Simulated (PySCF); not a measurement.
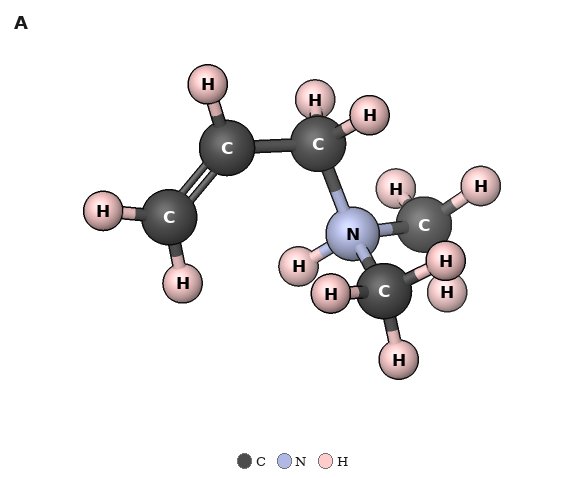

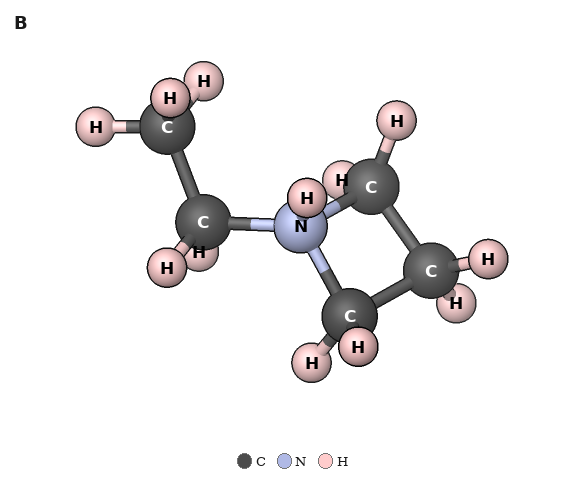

2 stationary structures of one formula. Charge +1, singlet. Geometries: PBE0-D3(BJ)/def2-SVP. Electronic energies: PBE0-D3(BJ)/def2-SVP (PySCF 2.14.0), without zero-point energy. No frequency run is at hand to confirm each as a minimum. Each is one conformer, not always the lowest.

### How are they related?

They are constitutional isomers of C5H12N(+): A `C=CC[NH+](C)C`, B `CC[NH+]1CCC1`.

### Which structure is the most stable?

B is lowest; A lies 0.455 eV above it.

Time and hardware: of two timed runs behind this (PBE0-D3(BJ)/def2-SVP geometry optimisation; inputs of 18 atoms), the shorter took 31 s of wall time and the longer 43 s, on one thread (processor not recorded).
